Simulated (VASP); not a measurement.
# Mg2C: band edges, masses and strain, part 4 of 6

Wanted: where the band edges of Mg2C lie, how heavy the carriers are and how strain moves the gap. The cell is generated by rule, not measured, and may not be a known phase.

VASP 6.6.1, plane waves and PAW; the level of theory is named at each step.

So far, least gap on mesh and path (eV): step 3 (bands on a dense mesh) 0.732; step 6 (k-mesh 10×10×10, points per path segment 16) 0.732.

### Step 8. Bands of the strained cell, strain hydrostatic -0.5 %

Level of this step: PBE; plane waves and PAW (C, Mg); invented cell (VASP).

The gap is read at the strained, relaxed geometry.

Input file INCAR:

```
SYSTEM = Mg2C
PREC = Accurate
ENCUT = 520
EDIFF = 1E-06
NELM = 100
ISMEAR = 0
SIGMA = 0.02
LREAL = .FALSE.
ALGO = Normal
GGA = PE
NBANDS = 17
LORBIT = 11
LWAVE = .FALSE.
LCHARG = .FALSE.
KPAR = 4
ISIF = 2
```

Input file POSCAR:

```
Mg2C
1.0
    0.0000000000      2.5807514000      2.5807514000
    2.5807514000      0.0000000000      2.5807514000
    2.5807514000      2.5807514000      0.0000000000
C Mg
1 2
Direct
    0.0000000000      0.0000000000      0.0000000000
    0.2500000000      0.2500000000      0.2500000000
    0.7500000000      0.7500000000      0.7500000000
```

Input file KPOINTS:

```
Automatic mesh
0
Gamma
10 10 10
0 0 0
```

Input file KPOINTS_OPT:

```
Line mode
16
Line-mode
Reciprocal
  0.00000000   0.00000000   0.00000000 GAMMA
  0.50000000   0.00000000   0.50000000 X

  0.50000000   0.00000000   0.50000000 X
  0.50000000   0.25000000   0.75000000 W

  0.50000000   0.25000000   0.75000000 W
  0.37500000   0.37500000   0.75000000 K

  0.37500000   0.37500000   0.75000000 K
  0.00000000   0.00000000   0.00000000 GAMMA

  0.00000000   0.00000000   0.00000000 GAMMA
  0.50000000   0.50000000   0.50000000 L

  0.50000000   0.50000000   0.50000000 L
  0.62500000   0.25000000   0.62500000 U

  0.62500000   0.25000000   0.62500000 U
  0.50000000   0.25000000   0.75000000 W

  0.50000000   0.25000000   0.75000000 W
  0.50000000   0.50000000   0.50000000 L

  0.50000000   0.50000000   0.50000000 L
  0.37500000   0.37500000   0.75000000 K

  0.62500000   0.25000000   0.62500000 U
  0.50000000   0.00000000   0.50000000 X
```

The projector-augmented-wave data sets are C and Mg (PBE family, release 64).

The run is started by

```
$ mpirun -np 4 vasp_std
```

The program printed:

```text
[... set-up lines as in an earlier step ...]
 entering main loop
       N       E                     dE             d eps       ncg     rms          rms(c)
DAV:   1     0.812484746871E+01    0.81248E+01   -0.31859E+03  1598   0.398E+02
DAV:   2    -0.128901264615E+02   -0.21015E+02   -0.19960E+02  2122   0.756E+01
DAV:   3    -0.137749894839E+02   -0.88486E+00   -0.88189E+00  1964   0.123E+01
DAV:   4    -0.137782083804E+02   -0.32189E-02   -0.32186E-02  2097   0.916E-01
DAV:   5    -0.137782245752E+02   -0.16195E-04   -0.16194E-04  1988   0.635E-02    0.753E+00
DAV:   6    -0.111469869806E+02    0.26312E+01   -0.11052E+01  1962   0.938E+00    0.199E+00
DAV:   7    -0.111461273730E+02    0.85961E-03   -0.34784E-01  1884   0.253E+00    0.157E+00
DAV:   8    -0.111325654857E+02    0.13562E-01   -0.68641E-02  1702   0.132E+00    0.104E+00
DAV:   9    -0.111234590471E+02    0.91064E-02   -0.13617E-02  1812   0.465E-01    0.399E-01
DAV:  10    -0.111227181462E+02    0.74090E-03   -0.21224E-03  1978   0.187E-01    0.382E-02
DAV:  11    -0.111227144161E+02    0.37301E-05   -0.32840E-05  1982   0.261E-02    0.993E-03
DAV:  12    -0.111227129147E+02    0.15014E-05   -0.34863E-06  2067   0.742E-03    0.278E-03
DAV:  13    -0.111227126515E+02    0.26318E-06   -0.82649E-08   933   0.131E-03
   1 F= -.11122713E+02 E0= -.11122713E+02  d E =-.769930E-21
 Start KPOINTS_OPT (optional k-point list driver)
k-point batch [1-47\160]
       N       E                     dE             ncg
DAV:   1     0.108779185275E+04   -0.11517E+05     1598
DAV:   2     0.247903919422E+03   -0.83989E+03     2150
DAV:   3     0.217157395488E+03   -0.30747E+02     2009
DAV:   4     0.217038313447E+03   -0.11908E+00     2074
DAV:   5     0.217037544121E+03   -0.76933E-03     2090
DAV:   6     0.217037536373E+03   -0.77484E-05     2023
DAV:   7     0.217037536291E+03   -0.81519E-07     1795
[...]
k-point batch [142-160\160]
       N       E                     dE             ncg
DAV:   1     0.845100138011E+04   -0.56208E+04      646
DAV:   2     0.809770942191E+04   -0.35329E+03      852
DAV:   3     0.808540678179E+04   -0.12303E+02      864
DAV:   4     0.808535732774E+04   -0.49454E-01      819
DAV:   5     0.808535700938E+04   -0.31837E-03      840
DAV:   6     0.808535700598E+04   -0.33943E-05      794
DAV:   7     0.808535700595E+04   -0.37700E-07      682
```

Elapsed: 22 s, on 4 MPI ranks of AMD EPYC 7R43, shared host; peak memory 0.6 GiB; 85 s of CPU time.

OUTCAR, selected parts (step 8):

```text
   NELECT =       8.0000    total number of electrons

 E-fermi :   4.7763

 k-point     1 :       0.0000    0.0000    0.0000
  band No.  band energies     occupation
      1      -6.6444      2.00000
      2       4.6452      2.00000
      3       4.6452      2.00000
      4       4.6452      2.00000
      5       7.1362      0.00000
      6      12.2519      0.00000
      7      12.2519      0.00000
      8      12.2519      0.00000
      9      14.9767      0.00000
    ...

  Total        4.6018154      4.6018154      4.6018154      0.0000000      0.0000000     -0.0000000
  in kB      214.4723258    214.4723258    214.4723258      0.0000000      0.0000000     -0.0000000
  external PRESSURE =     214.4723258 kB  Pullay stress =       0.0000000 kB

 POSITION                                       TOTAL-FORCE (eV/Angst)
 -----------------------------------------------------------------------------------
      0.00000      0.00000      0.00000         0.000000      0.000000      0.000000
      1.29038      1.29038      1.29038        -0.000000     -0.000000     -0.000000
      3.87113      3.87113      3.87113         0.000000      0.000000      0.000000
 -----------------------------------------------------------------------------------
    total drift:                               -0.000000     -0.000000      0.000000

  FREE ENERGIE OF THE ION-ELECTRON SYSTEM (eV)
  ---------------------------------------------------
  free  energy   TOTEN  =       -11.1227126515 eV

  energy  without entropy=      -11.1227126515  energy(sigma->0) =      -11.12271265

[... 9 parts as in an earlier step ...]

[... 8 further parts left out ...]
```

This step gave:

```yaml
scf_cycles: 13
bands: 17
fermi_energy: 4.776 eV
pressure: 21.45 GPa
least_gap_on_mesh_and_path: 0.7301 eV
least_direct_gap_on_mesh_and_path: 2.316 eV
valence_top_at_k: 0.075, 0.075, 0.15
```

Electronic bands along the path, in eV, zero at the valence-band top; v1 is the highest filled band, c1 the lowest empty one:

```
    point      v4     v3     v2     v1    c1    c2     c3     c4
        Γ  -11.30  -0.01  -0.01  -0.01  2.48  7.60   7.60   7.60
        X   -8.87  -4.28  -1.59  -1.59  0.73  5.01  10.54  10.59
        W   -8.81  -3.21  -3.21  -2.64  3.40  7.17   8.10   8.10
        K   -8.89  -3.72  -3.37  -1.24  2.33  6.67   9.03   9.60
        Γ  -11.30  -0.01  -0.01  -0.01  2.48  7.60   7.60   7.60
        L   -9.45  -5.12  -0.41  -0.41  4.61  6.20   6.20   6.49
        U   -8.89  -3.72  -3.37  -1.24  2.33  6.67   9.03   9.60
        W   -8.81  -3.21  -3.21  -2.64  3.40  7.17   8.10   8.10
        L   -9.45  -5.12  -0.41  -0.41  4.61  6.20   6.20   6.49
        K   -8.89  -3.72  -3.37  -1.24  2.33  6.67   9.03   9.60
jump to U   -8.89  -3.72  -3.37  -1.24  2.33  6.67   9.03   9.60
        X   -8.87  -4.28  -1.59  -1.59  0.73  5.01  10.54  10.59
```

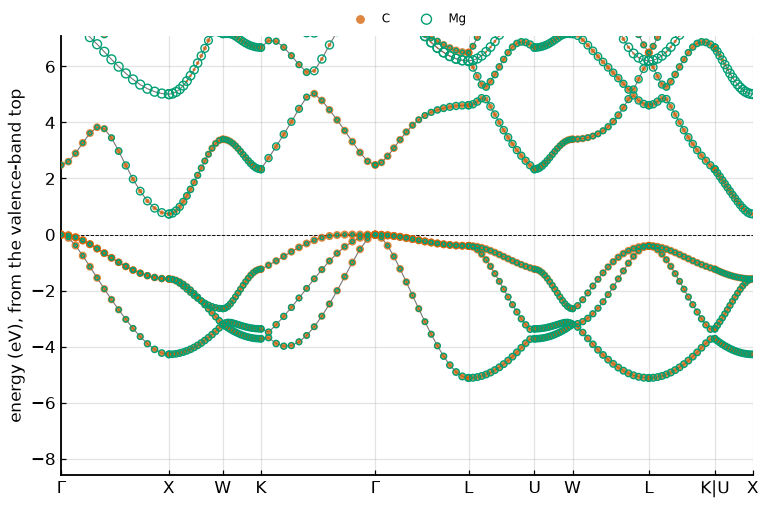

Electronic bands along the path; dots are coloured as in the legend, and their area grows with the weight.

Between step 6 and this run (strain hydrostatic -0.5 %) the value for the least gap on mesh and path moves from 0.732 eV to 0.730 eV.

### Step 9. Strained cell, atoms relaxed, strain hydrostatic 0.5 %

Changes to INCAR since step 8:

```diff
@@ -10,3 +10,3 @@
 GGA = PE
-NBANDS = 17
+NBANDS = 10
 LORBIT = 11
@@ -15,2 +15,5 @@
 KPAR = 4
+IBRION = 2
+NSW = 30
 ISIF = 2
+EDIFFG = -0.003
```

Input file POSCAR:

```
Mg2C
1.0
    0.0000000000      2.6066886000      2.6066886000
    2.6066886000      0.0000000000      2.6066886000
    2.6066886000      2.6066886000      0.0000000000
C Mg
1 2
Direct
    0.0000000000      0.0000000000      0.0000000000
    0.2500000000      0.2500000000      0.2500000000
    0.7500000000      0.7500000000      0.7500000000
```

KPOINTS is that of step 8.

The run is started by

```
$ mpirun -np 4 vasp_std
```

The program printed:

```text
[... set-up lines as in an earlier step ...]
 entering main loop
       N       E                     dE             d eps       ncg     rms          rms(c)
DAV:   1     0.873409674068E+01    0.87341E+01   -0.32720E+03   940   0.663E+02
DAV:   2    -0.125711140226E+02   -0.21305E+02   -0.20012E+02  1282   0.892E+01
DAV:   3    -0.138234670496E+02   -0.12524E+01   -0.12497E+01  1114   0.214E+01
DAV:   4    -0.138312899162E+02   -0.78229E-02   -0.78223E-02  1036   0.208E+00
[...]
DAV:  10    -0.112467594806E+02    0.29994E-03   -0.18490E-03   994   0.232E-01    0.644E-02
DAV:  11    -0.112467403962E+02    0.19084E-04   -0.65519E-05   970   0.471E-02    0.158E-02
DAV:  12    -0.112467403163E+02    0.79869E-07   -0.28793E-06   968   0.122E-02
   1 F= -.11246740E+02 E0= -.11246740E+02  d E =-.112467E+02
[...]
reached required accuracy - stopping structural energy minimisation
```

Wall time 5.8 s (4 MPI ranks); peak memory 0.51 GiB; 20 s of CPU time.

OUTCAR, selected parts (step 9):

```text
  Total        3.6586787      3.6586787      3.6586787      0.0000000     -0.0000000      0.0000000
  in kB      165.4769106    165.4769106    165.4769106      0.0000000     -0.0000000      0.0000000
  external PRESSURE =     165.4769106 kB  Pullay stress =       0.0000000 kB

 POSITION                                       TOTAL-FORCE (eV/Angst)
 -----------------------------------------------------------------------------------
      0.00000      0.00000      0.00000         0.000000      0.000000      0.000000
      1.30334      1.30334      1.30334         0.000000      0.000000     -0.000000
      3.91003      3.91003      3.91003        -0.000000     -0.000000      0.000000
 -----------------------------------------------------------------------------------
    total drift:                               -0.000000     -0.000000      0.000000

  FREE ENERGIE OF THE ION-ELECTRON SYSTEM (eV)
  ---------------------------------------------------
  free  energy   TOTEN  =       -11.2467403163 eV

  energy  without entropy=      -11.2467403163  energy(sigma->0) =      -11.24674032

[... 2 parts as in an earlier step ...]

[... 2 further parts left out ...]
[key lines of the parts left out:]
E-fermi :   4.6058
```

The forces vanish from the start, and no atom moves.

### Step 10. Bands of the strained cell, strain hydrostatic 0.5 %

Changes to INCAR since step 9:

```diff
@@ -10,3 +10,3 @@
 GGA = PE
-NBANDS = 10
+NBANDS = 17
 LORBIT = 11
@@ -15,5 +15,2 @@
 KPAR = 4
-IBRION = 2
-NSW = 30
 ISIF = 2
-EDIFFG = -0.003
```

POSCAR is that of step 9.

KPOINTS is that of step 9.

KPOINTS_OPT is that of step 8.

The run is started by

```
$ mpirun -np 4 vasp_std
```

The program printed:

```text
[... set-up lines as in an earlier step ...]
 entering main loop
       N       E                     dE             d eps       ncg     rms          rms(c)
DAV:   1     0.805728014871E+01    0.80573E+01   -0.30669E+03  1598   0.390E+02
DAV:   2    -0.129102252113E+02   -0.20968E+02   -0.19539E+02  2105   0.755E+01
DAV:   3    -0.138277031692E+02   -0.91748E+00   -0.91404E+00  1981   0.125E+01
DAV:   4    -0.138313119272E+02   -0.36088E-02   -0.36084E-02  2035   0.955E-01
[...]
DAV:  11    -0.112467421956E+02    0.44176E-05   -0.36470E-05  2023   0.274E-02    0.102E-02
DAV:  12    -0.112467406536E+02    0.15420E-05   -0.45767E-06  2112   0.841E-03    0.390E-03
DAV:  13    -0.112467403859E+02    0.26767E-06   -0.12647E-07   969   0.153E-03
   1 F= -.11246740E+02 E0= -.11246740E+02  d E =-.218320E-24
 Start KPOINTS_OPT (optional k-point list driver)
k-point batch [1-47\160]
       N       E                     dE             ncg
DAV:   1     0.101873265227E+04   -0.11419E+05     1598
DAV:   2     0.188899182764E+03   -0.82983E+03     2121
DAV:   3     0.156833108033E+03   -0.32066E+02     2065
DAV:   4     0.156711461939E+03   -0.12165E+00     2051
DAV:   5     0.156710714428E+03   -0.74751E-03     2057
DAV:   6     0.156710707065E+03   -0.73630E-05     2060
DAV:   7     0.156710706988E+03   -0.76626E-07     1697
[...]
k-point batch [142-160\160]
       N       E                     dE             ncg
DAV:   1     0.925436207753E+04   -0.56257E+04      646
DAV:   2     0.893208250813E+04   -0.32228E+03      873
DAV:   3     0.892141170314E+04   -0.10671E+02      803
DAV:   4     0.892136895028E+04   -0.42753E-01      850
DAV:   5     0.892136863817E+04   -0.31210E-03      834
DAV:   6     0.892136863464E+04   -0.35322E-05      834
DAV:   7     0.892136863460E+04   -0.41520E-07      682
```

It took 22 s on 4 MPI ranks; peak memory 0.63 GiB; 85 s of CPU time.

Parts of OUTCAR (step 10):

```text
  Total        3.6607722      3.6607722      3.6607722      0.0000000     -0.0000000      0.0000000
  in kB      165.5715951    165.5715951    165.5715951      0.0000000     -0.0000000      0.0000000
  external PRESSURE =     165.5715951 kB  Pullay stress =       0.0000000 kB

 POSITION                                       TOTAL-FORCE (eV/Angst)
 -----------------------------------------------------------------------------------
      0.00000      0.00000      0.00000         0.000000     -0.000000      0.000000
      1.30334      1.30334      1.30334        -0.000000     -0.000000      0.000000
      3.91003      3.91003      3.91003         0.000000      0.000000     -0.000000
 -----------------------------------------------------------------------------------
    total drift:                               -0.000000     -0.000000      0.000000

  FREE ENERGIE OF THE ION-ELECTRON SYSTEM (eV)
  ---------------------------------------------------
  free  energy   TOTEN  =       -11.2467403859 eV

  energy  without entropy=      -11.2467403859  energy(sigma->0) =      -11.24674039

[... 2 parts as in an earlier step ...]

[... 1 further part left out ...]
[key lines of the parts left out:]
E-fermi :   4.5964
```

The run ends at a pressure of 16.56 GPa.

### Step 11. Strained cell, atoms relaxed, strain along x -0.5 %

Changes to INCAR since step 10:

```diff
@@ -10,3 +10,3 @@
 GGA = PE
-NBANDS = 17
+NBANDS = 10
 LORBIT = 11
@@ -15,2 +15,5 @@
 KPAR = 4
+IBRION = 2
+NSW = 30
 ISIF = 2
+EDIFFG = -0.003
```

Input file POSCAR:

```
Mg2C
1.0
    0.0000000000      2.5937200000      2.5937200000
    2.5807514000      0.0000000000      2.5937200000
    2.5807514000      2.5937200000      0.0000000000
C Mg
1 2
Direct
    0.0000000000      0.0000000000      0.0000000000
    0.2500000000      0.2500000000      0.2500000000
    0.7500000000      0.7500000000      0.7500000000
```

KPOINTS is that of step 10.

The run is started by

```
$ mpirun -np 4 vasp_std
```

The program printed:

```text
[... set-up lines as in an earlier step ...]
 entering main loop
       N       E                     dE             d eps       ncg     rms          rms(c)
DAV:   1     0.855169615333E+01    0.85517E+01   -0.32976E+03  2040   0.667E+02
DAV:   2    -0.124546172903E+02   -0.21006E+02   -0.19578E+02  2710   0.900E+01
DAV:   3    -0.137888131697E+02   -0.13342E+01   -0.13301E+01  2402   0.215E+01
DAV:   4    -0.137977933793E+02   -0.89802E-02   -0.89789E-02  2244   0.216E+00
[...]
DAV:  10    -0.111666879787E+02    0.23146E-03   -0.14595E-03  2154   0.208E-01    0.640E-02
DAV:  11    -0.111666712722E+02    0.16706E-04   -0.54390E-05  2132   0.431E-02    0.152E-02
DAV:  12    -0.111666712403E+02    0.31859E-07   -0.28849E-06  2044   0.119E-02
   1 F= -.11166671E+02 E0= -.11166671E+02  d E =-.111667E+02
[...]
reached required accuracy - stopping structural energy minimisation
```

The job ended after 9.4 s (4 MPI ranks; peak memory 0.6 GiB).

Parts of OUTCAR (step 11):

```text
  Total        4.5335638      4.1538748      4.1538748      0.0000000      0.0000000      0.0000000
  in kB      209.1837578    191.6644797    191.6644797      0.0000000      0.0000000      0.0000000
  external PRESSURE =     197.5042391 kB  Pullay stress =       0.0000000 kB

 POSITION                                       TOTAL-FORCE (eV/Angst)
 -----------------------------------------------------------------------------------
      0.00000      0.00000      0.00000         0.000000      0.000000      0.000000
      1.29038      1.29686      1.29686         0.000000      0.000000      0.000000
      3.87113      3.89058      3.89058        -0.000000     -0.000000     -0.000000
 -----------------------------------------------------------------------------------
    total drift:                               -0.000000     -0.000000      0.000000

  FREE ENERGIE OF THE ION-ELECTRON SYSTEM (eV)
  ---------------------------------------------------
  free  energy   TOTEN  =       -11.1666712403 eV

  energy  without entropy=      -11.1666712403  energy(sigma->0) =      -11.16667124

[... 1 part as in an earlier step ...]

[... 3 further parts left out ...]
[key lines of the parts left out:]
E-fermi :   4.7541
```

The run keeps the 16 symmetry operations of its start, so it cannot find a distortion of lower symmetry.

The forces vanish from the start, and no atom moves.

(Continued in part 5 of 6.)

[Lines on the potential files, build, host, timing and source positions are cut from VASP's logs without a mark.]

[Logs are printed without paths, hosts, clocks, repeated set-up lines and the standing remarks that a program may print on its own settings, such as how far it seeks lower states.]

[Hosts, paths, dates, database ids (printed as entryN), source tags and the programs' standing remarks are cut or masked in the printed files.]

[In band tables of VASP the shares of atoms and orbitals are scaled to a sum of 1 inside the atoms' spheres.]
